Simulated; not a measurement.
## Band gap of GaN (honeycomb bilayer) from density functionals to GW

Wanted: a ladder of band gaps for GaN (honeycomb bilayer), cheapest first.

Program: an electronic-structure code. Level of theory: density functionals, hybrids and G0W0, plane waves, PAW. Results are calculated unless marked as measured.

**1. Set-up**

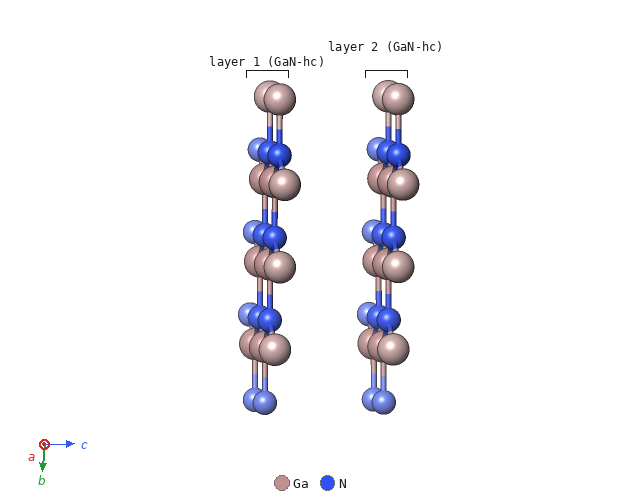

Start, viewed from the side, with the c axis across the page; gallium pink, nitrogen blue. 2×3×1 cells are drawn. Some periodic images of atoms are drawn too.

The cell holds 4 atoms: 2 Ga and 2 N. Cell: a = 3.204 Å, b = 3.204 Å, c = 31.100 Å, α = 90.0°, β = 90.0°, γ = 120.0°. Regions: layer 1 (GaN-hc), 2 atoms (1 Ga and 1 N); layer 2 (GaN-hc), 2 atoms (1 Ga and 1 N). Vacuum lies along c.

The structure was relaxed with PBE-D3(BJ). The runs that relaxed it are not among those shown. The Coulomb interaction is cut off across the vacuum.

**2. PBE on the 9×9×1 mesh**

Levels along a band path, at the cheap level, show where the edges lie and whether the meshes to come will hold them.

This step: DFT, PBE, plane waves, PAW; PAW set soft_1.

Contents of input.yaml:

```yaml
crystal:
  lattice:
    - [3.2040127423, 0.0, 0.0]
    - [-1.6020063712, 2.7747564289, 0.0]
    - [0.0, 0.0, 31.1]
  atoms:
    - { symbol: Ga, position: [0.3333333333, 0.6666666667, 0.4367666773] }
    - { symbol: "N", position: [0.6666666667, 0.3333333333, 0.4364445185] }
    - { symbol: Ga, position: [0.3333333333, 0.6666666667, 0.5632333227] }
    - { symbol: "N", position: [0.6666666667, 0.3333333333, 0.5635554815] }
  periodic: [true, true, false]
kpoints:
  mp_grid: { grid: [9, 9, 1] }
  band_path:
    path:
      - [0, 0, 0]
      - [0.5, 0, 0]
      - [0.3333333333333, 0.3333333333333, 0]
      - [0, 0, 0]
    npoints: 10
hamiltonian:
  xc: pbe
  pseudopotentials: { kind: paw, paw: { folder: soft_1 } }
scf:
  occupations: { method: fermi_dirac, width: 0.02 }
  n_extra_bands: 5
output:
  eigenvalues: true
  write_density: true
  write_potential: true
  elf: true
  volumetric_format: npy
```

Started as:

```
$ dft run input.yaml --threads 4 --pin off --max-ram 17510MiB --backend cpu --events-out ev --progress --plain --runs-dir out
```

Numbers of over 12 decimals in the logs are rounded to 6 here.

The log of the run:

```text
scf.n_extra_bands = 5 over 18 filled bands (N_el = 36.0): the run solves 23 bands
Engine: dft, aarch64-unknown-linux-gnu
Pseudopotentials: kind: paw
Pseudopotential: Ga, paw, valence charge 13, recommended cutoff 420 eV (normal), soft_1/Ga.paw
Pseudopotential: N, paw, valence charge 5, recommended cutoff 420 eV (normal), soft_1/N.paw
Functional definition: PBE
  parameter kappa = 0.804
  parameter beta = 0.066725
  exchange = pbe_x(kappa = kappa, mu = beta*pi^2/3)
  correlation = pbe_c(beta = beta)
Crystal: 4 atoms, lattice volume = 276.490 Å³
Basis set: ecut = 420 eV, 5455 PW (Γ)
Bands: 23, of which v1, the nominal top of the filled ones, is band 18 counted from 1 (17 counted from 0)
Symmetry: 12 space group operations
Space group: P-6m2 (ITA 187), of the structure as read, at distance tolerance 6.5e-5 Å
k-points: 12 of 81 (time reversal used)
Non-local potential: Ga, projectors of the file, l = 0: 2, l = 1: 2, l = 2: 3, l = 3: 1
Non-local potential: N, projectors of the file, l = 0: 2, l = 1: 2, l = 2: 1
PAW form: soft (Blöchl's): semilocal exchange-correlation on the pseudo side does not see the compensation charge
PAW one-centre angular grid: Ga, 590 points (default); XC on 64 Gauss nodes
PAW one-centre angular grid: N, 110 points (default); XC on 64 Gauss nodes
Initial density: superposition of atomic densities (neutral atoms: chi_scale 0, normalization atom)
Initial wavefunctions: pseudopotential atomic-orbital guess
Functional: x = pbe(κ = 0.804, μ = 0.219515), c = pbe(β = 0.066725)
SCF iter   1: F=—  HF=-8339.878830 eV  |F-HF|=—  |Δ(HF+E_count)|=         —  Δρ=7.50e-2  dr2=1.99e1  ethr=3.10e-3  ⟨swp⟩=10.5  Hψ=1822  notcnv=0
preconditioner: auto → Resta (q_TF=auto, 1.942 Å⁻¹)  ε∞=1.7  [insulator: Δε(μ)=3.837 eV  Ē_g=15.718 eV  σ=0.020 eV  W_gap=1.00  n_scr=18 (ndim 8)  ℏωp=13.4 eV  f_vac=0.725  D(μ)=0.00/eV (n_scr^D=0)  ε∞_Penn≈1.7  vacuum switching on, ρ_ref=1.8e-2 e/Å³]
SCF iter   2: F=—  HF=-8335.142549 eV  |F-HF|=—  |Δ(HF+E_count)|=    4.74e0  Δρ=4.01e-2  dr2=2.95e0  ethr=3.10e-3  ⟨swp⟩=4.4  Hψ=797  notcnv=0  defer=12
SCF iter   3: F=—  HF=-8334.427117 eV  |F-HF|=—  |Δ(HF+E_count)|=   7.15e-1  Δρ=1.16e-2  dr2=2.38e-1  ethr=3.10e-3  ⟨swp⟩=3.3  Hψ=704  notcnv=0  defer=11
SCF iter   4: F=—  HF=-8334.420711 eV  |F-HF|=—  |Δ(HF+E_count)|=   6.41e-3  Δρ=3.96e-3  dr2=2.46e-2  ethr=6.62e-4  ⟨swp⟩=3.3  Hψ=606  notcnv=0  defer=12
SCF iter   5: F=—  HF=-8334.398407 eV  |F-HF|=—  |Δ(HF+E_count)|=   2.23e-2  Δρ=1.00e-3  dr2=2.27e-3  ethr=6.84e-5  ⟨swp⟩=3.1  Hψ=707  notcnv=0  defer=12
SCF iter   6: F=—  HF=-8334.397845 eV  |F-HF|=—  |Δ(HF+E_count)|=   5.62e-4  Δρ=2.00e-4  dr2=1.30e-4  ethr=6.30e-6  ⟨swp⟩=2.7  Hψ=467  notcnv=0  defer=12
SCF iter   7: F=—  HF=-8334.397915 eV  |F-HF|=—  |Δ(HF+E_count)|=   7.03e-5  Δρ=6.82e-5  dr2=2.47e-5  ethr=3.62e-7  ⟨swp⟩=2.4  Hψ=496  notcnv=0  defer=12
SCF iter   8: F=—  HF=-8334.397914 eV  |F-HF|=—  |Δ(HF+E_count)|=   1.20e-6  Δρ=4.30e-5  dr2=7.23e-6  ethr=6.87e-8  ⟨swp⟩=2.8  Hψ=442  notcnv=0  defer=12
SCF iter   9: F=—  HF=-8334.397913 eV  |F-HF|=—  |Δ(HF+E_count)|=   5.28e-7  Δρ=1.45e-5  dr2=4.03e-7  ethr=2.01e-8  ⟨swp⟩=2.9  Hψ=526  notcnv=0  defer=12
SCF iter  10: F=-8334.397913 eV  HF=-8334.397913 eV  |F-HF|=2.50e-8  |Δ(HF+E_count)|=   1.07e-7  Δρ=3.88e-6  dr2=2.94e-8  ethr=2.78e-10  ⟨swp⟩=13.8  Hψ=1483  notcnv=0
SCF 1 converged in 10 iterations: F = -8334.397913 eV  dr2 = 2.94e-8
[...]
NSCF: frozen V_eff on 31 k-points
WARN: The output density's exchange-correlation potential varies sharply where the density is thin. Do not read a vacuum level from v_tot or v_xc, or from such a field of the output density. On a cell that repeats whose density bears no net charge and no dipole along the vacuum's axis use v_es (v_loc + v_h of the components); under efield.dipole_correction with no amplitude use v_es + v_field, which holds any externa [...]
SCF converged after 10 iterations
Free energy (F): -8334.397913 eV
Harris-Foulkes:  -8334.397913 eV  (|F-HF|=2.50e-8)
Internal energy: -8334.397913 eV  (E = F + TS)
E sigma→0 (E₀):  -8334.397913 eV
Fermi energy:    -4.322465 eV
--- Per-component energies (eV) ---
  E_band       = -539.989197
  E_kinetic    = 477.119454
  E_local      = -76065.706297  (includes V_loc(G=0)·N_el)
  E_nonlocal   = -111.916001
  E_hartree    = 38141.727673
  E_xc         = -242.671349
  E_vxc        = -258.810076  (∫ρ·V_xc dr)
  E_paw        = -4244.624367  (= ΣΔE_a)
  E_vpaw       = -864.119732  (= ΣTr[D̂ρ^β])
  E_aug_tail   = 0.001306  (compensation charges beyond the density's cutoff)
  E_ewald      = 33711.671669
  E_smearing   = -0.000000  (= −TS)
  E_closure    = -0.000000  (closes the sum)
  Σ components = -8334.397913   (vs F -8334.397913, Δ=0.00e0)
--- Band table (eV; the first three rows and the last of 12) ---
  k-point 0: bands = [... 14 lower, -5.6220, -5.6220, -5.6045, -5.6045, -3.4807, -2.5374, -0.4076 (-0.4137°), -0.2578, ... 1 higher]
  k-point 1: bands = [... 14 lower, -6.6578, -6.5648, -5.8702, -5.8501, -2.7355, -1.8432, -0.2387 (-0.2425°), 0.0348, ... 1 higher]
  k-point 2: bands = [... 14 lower, -7.5174, -6.8343, -6.4442, -6.4193, -1.7049, -0.8647 (-0.8647°), -0.0368 (-0.0370°), 0.7736, ... 1 higher]
  k-point 11: bands = [... 14 lower, -9.6354, -9.5603, -5.4816, -5.1781, -1.0410, 0.4552, 1.8593, 2.7250, ... 1 higher]
  ° read free of the cell's end (the report's vacuum.weakly_bound_levels)
```

Wall time 8.3 s (4 threads of Arm Neoverse N1, shared host); peak memory 0.52 GiB; 31 s of CPU time.

This step gave:

- filled bands: 18
- gap: 1.697 eV
- valence top at: K
- conduction bottom at: Γ
- least direct gap: 2.124 eV
- cell height: 31.1 Å
- thickness between outer atoms: 3.953 Å
- ionisation potential (top face): 5.178 eV
- electron affinity (top face): 3.481 eV

The gap is indirect, with the least direct gap 0.43 eV higher.

**3. PBE+SOC on the 9×9×1 mesh**

The many-body steps leave out spin-orbit coupling, so its effect is taken from a two-component run, with twice the bands.

This step: DFT, PBE with spin-orbit coupling, plane waves, PAW; PAW set soft_1.

input.yaml, the sections that differ from step 2:

```yaml
kpoints:
  mp_grid: { grid: [9, 9, 1] }
  band_path:
    path: [[0.0, 0.0, 0.0], [0.5, 0.0, 0.0], [0.3333333333, 0.3333333333, 0.0]]
    npoints: 1
hamiltonian:
  xc: pbe
  pseudopotentials: { kind: paw_fr, paw: { folder: soft_1 } }
scf:
  occupations: { method: fixed }
  n_extra_bands: 10
magnetization:
  noncollinear: true
  spin_orbit: true
# crystal, output: as in step 2
```

The log of the run:

```text
[...]
non-collinear run that drives no moment, with spin-orbit: no starting moment large enough to seed its density (crystal.atoms[].spin), no starting occupations that ask for one, no magnetisation constraint and no magnetic field, so the semilocal B_xc is pinned to zero
Crystal: 4 atoms, lattice volume = 276.490 Å³
Basis set: ecut = 420 eV, 5455 PW (Γ)
Bands: 46, of which v1, the nominal top of the filled ones, is band 36 counted from 1 (35 counted from 0)
Symmetry: 12 space group operations + 12 with time reversal
[...]
k-points: 12 of 81 (time reversal used)
Projection manifold: j_resolved (fully-relativistic pseudo-atomic orbitals)
[...]
site 0: m = (+0.0000, +0.0000, +0.0000) μB, |m| = 0.0000 μB  (R = 0.76 Å)
  site 1: m = (+0.0000, +0.0000, +0.0000) μB, |m| = 0.0000 μB  (R = 0.76 Å)
  site 2: m = (+0.0000, +0.0000, +0.0000) μB, |m| = 0.0000 μB  (R = 0.76 Å)
  site 3: m = (+0.0000, +0.0000, +0.0000) μB, |m| = 0.0000 μB  (R = 0.76 Å)
Free energy (F): -8334.558929 eV
[...]
Internal energy: -8334.558929 eV  (E = F + TS)
E sigma→0 (E₀):  -8334.558929 eV
Fermi energy:    -5.174895 eV
[...]
--- Band table (eV; the first three rows and the last of 12) ---
  k-point 0: bands = [... 32 lower, -5.6109, -5.6109, -5.5992, -5.5992, -3.4805, -3.4805, -2.5373, -2.5373, ... 6 higher]
  k-point 1: bands = [... 32 lower, -5.8706, -5.8706, -5.8505, -5.8505, -2.7355, -2.7355, -1.8433, -1.8433, ... 6 higher]
  k-point 2: bands = [... 32 lower, -6.4444, -6.4444, -6.4198, -6.4198, -1.7050, -1.7050, -0.8650 (-0.8650°), -0.8650 (-0.8650°), ... 6 higher]
  k-point 11: bands = [... 32 lower, -5.4854, -5.4781, -5.1819, -5.1749, -1.0432, -1.0419, 0.4521, 0.4539, ... 6 higher]
  ° read free of the cell's end (the report's vacuum.weakly_bound_levels)
[key lines of the parts left out:]
SCF converged after 9 iterations
Magnetization: |M| = 0.0000 μB,  M = (+0.0000, +0.0000, +0.0000) μB
```

Wall time 34 s (4 threads); peak memory 1.4 GiB; 2.1 min of CPU time.

This step gave:

```yaml
gap: 1.694 eV
valence_top_at: K
conduction_bottom_at: Γ
least_direct_gap: 2.119 eV
cell_height: 31.1 Å
thickness_between_outer_atoms: 3.953 Å
ionisation_potential_top_face: 5.175 eV
electron_affinity_top_face: 3.480 eV
```

The gap is that of PBE.

**4. HSE06 on the 6×6×1 mesh**

The screened hybrid is the usual rung above semilocal functionals: a quarter of exact exchange, cut off beyond a few ångström.

This step: DFT, HSE06, plane waves, PAW; PAW set soft_1.

input.yaml: that of step 3 with these lines changed.

```diff
@@ -12,3 +12,3 @@
 kpoints:
-  mp_grid: { grid: [9, 9, 1] }
+  mp_grid: { grid: [6, 6, 1] }
   band_path:
@@ -17,15 +17,8 @@
 hamiltonian:
-  xc: pbe
-  pseudopotentials: { kind: paw_fr, paw: { folder: soft_1 } }
+  xc: hse06
+  pseudopotentials: { kind: paw, paw: { folder: soft_1 } }
 scf:
   occupations: { method: fixed }
-  n_extra_bands: 10
-magnetization:
-  noncollinear: true
-  spin_orbit: true
+  n_extra_bands: 5
 output:
   eigenvalues: true
-  write_density: true
-  write_potential: true
-  elf: true
-  volumetric_format: npy
```

The log of the run:

```text
[...]
davidson cushion auto → on  (no smearing: the cushion is to keep the highest requested band from converging to the state above it; pin scf.eigensolver.cushion to override)
Crystal: 4 atoms, lattice volume = 276.490 Å³
Basis set: ecut = 420 eV, 5455 PW (Γ)
Bands: 23, of which v1, the nominal top of the filled ones, is band 18 counted from 1 (17 counted from 0)
Symmetry: 12 space group operations
[...]
k-points: 7 of 36 (time reversal used)
[...]
k-point 0: bands = [... 14 lower, -6.2913, -6.2913, -6.2722, -6.2722, -2.9741, -1.9102, -0.2045, -0.0531, ... 1 higher]
  k-point 1: bands = [... 14 lower, -8.2004, -7.9177, -6.8372, -6.8126, -1.7253, -0.7871, 0.2190, 0.6553, ... 1 higher]
  k-point 2: bands = [... 14 lower, -7.7846, -7.7529, -7.4903, -6.8837, -0.4133, 0.2514, 0.3935, 1.7455, ... 1 higher]
  k-point 6: bands = [... 14 lower, -10.5765, -10.4965, -6.2109, -5.8694, -0.4739, 1.1394, 2.7812, 3.1476, ... 1 higher]
  the weakly bound empty levels are not read free of the cell's end (exact_exchange)
[key lines of the parts left out:]
Free energy (F): -8335.164327 eV
Fermi energy:    -5.869402 eV
```

Run time: 75 s. Hardware: 4 threads; peak memory 3.2 GiB; 4.6 min of CPU time.

This step gave:

```
gap                             : 2.895 eV
valence top at                  : K
conduction bottom at            : Γ
least direct gap                : 3.298 eV
ionisation potential (top face) : 5.869 eV
electron affinity (top face)    : 2.974 eV
```

The gap stands +1.20 eV against PBE.

**5. G0W0@PBE, 6×6×1 mesh, 407 empty bands, screening to 75 eV, PAW set soft_1 files**

Now the one-shot GW correction: screening in the RPA, then the self-energy of the levels asked for. This step takes PAW set soft_1 files.

This step: G0W0 on PBE, plane waves, PAW; PAW set soft_1.

input.yaml: that of step 4 with these lines changed.

```diff
@@ -13,7 +13,4 @@
   mp_grid: { grid: [6, 6, 1] }
-  band_path:
-    path: [[0.0, 0.0, 0.0], [0.5, 0.0, 0.0], [0.3333333333, 0.3333333333, 0.0]]
-    npoints: 1
 hamiltonian:
-  xc: hse06
+  xc: pbe
   pseudopotentials: { kind: paw, paw: { folder: soft_1 } }
@@ -21,4 +18,8 @@
   occupations: { method: fixed }
-  n_extra_bands: 5
-output:
-  eigenvalues: true
+  convergence: { dr2_threshold: 1.0e-10 }
+gw:
+  n_empty_bands: 407
+  ecut_chi: 75.0
+  qp_bands: [v2, c2]
+  qp_kpoints: band_edges
+  screening: { model: contour_deformation }
```

The log of the run:

```text
[...]
Crystal: 4 atoms, lattice volume = 276.490 Å³
Basis set: ecut = 420 eV, 5455 PW (Γ)
Bands: 22, of which v1, the nominal top of the filled ones, is band 18 counted from 1 (17 counted from 0)
Symmetry: 12 space group operations
[...]
k-points: 7 of 36 (time reversal used)
[...]
1    20     -1.3243    -8.5771    -3.0480   -12.6081  0.7837    -0.3095    -0.3413  root
[...]
6    17     -5.4766   -20.8843     3.2569   -16.8535  0.7243    -6.2709    -6.2505  root
     6    18     -5.1729   -21.3137     3.2077   -17.4112  0.7263    -5.8827    -5.8677  root
     6    19     -1.0389    -5.3905    -3.6178    -9.6466  0.7852    -0.3890    -0.4007  root
     6    20      0.4573    -5.7576    -3.8802   -10.4577  0.7644     1.2853     1.2773  root
[key lines of the parts left out:]
SCF converged after 12 iterations
Free energy (F): -8334.390245 eV
Fermi energy:    -5.172890 eV
```

Wall time 4.9 min (4 threads); peak memory 3.6 GiB; 19 min of CPU time.

Numbers from this step:

```yaml
bands_summed: 425
plane_waves_in_the_screening_matrix: 391
g0w0_gap_on_the_mesh: 3.196 eV
k_of_the_valence_top: 0.3333, 0.3333, 0
k_of_the_conduction_bottom: 0, 0, 0
starting_gap_on_the_mesh: 1.696 eV
least_direct_g0w0_gap_on_the_computed_points: 3.680 eV
```

The gap on the mesh goes from 1.70 eV to 3.20 eV, a correction of +1.50 eV. Between the two edge states, bare exchange in place of the xc potential would open the gap by 7.65 eV, and correlation takes back 6.15 eV.

**6. All levels together**

Times are wall times on 4 threads of Arm Neoverse N1, shared host, good to a factor of about two. G0W0 rows are gaps on the mesh, lowered by the amount that the mesh misses the start's edges, a rough step that assumes the same correction there, and left as they are where G0W0 moved an edge. Each GW time includes its own self-consistent start, and the row with a band path holds that path's cost.

```tsv
level	mesh	empty bands, cutoff	gap (eV)	least direct gap (eV)	time
PBE	9×9×1	-	1.70	2.12	8.3 s
PBE+SOC	9×9×1	-	1.69	2.12	34 s
HSE06	6×6×1	-	2.90	3.30	75 s
G0W0@PBE	6×6×1	407, 75 eV	3.20	-	4.9 min
```

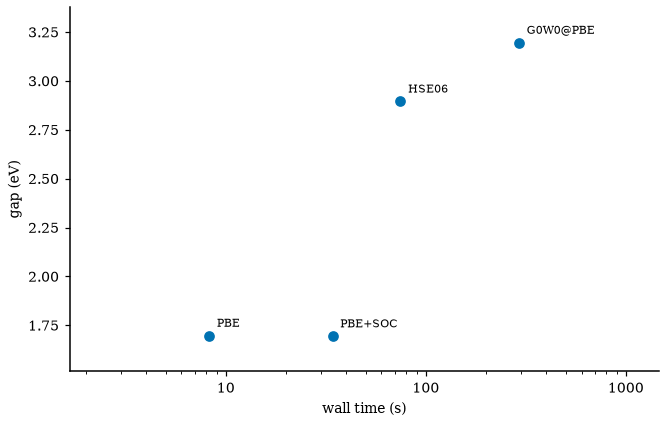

Gap against wall time for each level.

**7. Outcome**

| Quantity | Value |
| --- | --- |
| PBE | 1.70 eV |
| PBE+SOC | 1.69 eV |
| HSE06 | 2.90 eV |
| G0W0@PBE | 3.20 eV (425 bands) |
| how G0W0 is read | gap on the mesh, lowered by the amount that the mesh misses the start's edges, a rough step that assumes the same correction there |
| known limits | not at the basis limit; coarse mesh for a sheet; no spin-orbit coupling |

What this shows: No functional comes within 0.25 eV of G0W0@PBE. Of the functionals, HSE06 lies nearest G0W0@PBE (−0.30 eV), at 0.26 times its time. Spin-orbit coupling changes the PBE gap by −0.003 eV; only rows marked SOC hold it. Bands and cutoff are finite, so the gap is not at the basis limit. The miss can reach some tenths of an eV and take either sign; the mesh is an error of its own. The mesh in the plane is coarse for a sheet; gap and any exciton binding can still move on denser ones.

[Paths, hosts, dates, memory and timing lines, banners, echoed tables and standing remarks are left out of the program output.]

[Logs are printed without paths, hosts, clocks, repeated set-up lines and the standing remarks that a program may print on its own settings, such as how far it seeks lower states.]

[Runs of the session that timed out or met a known fault of the program may be left out.]

[Cells called generated may have been cut or substituted from an entry of the Crystallography Open Database or the Materials Project.]

[Hosts, paths, dates, database ids (printed as entryN), source tags and the programs' standing remarks are cut or masked in the printed files.]
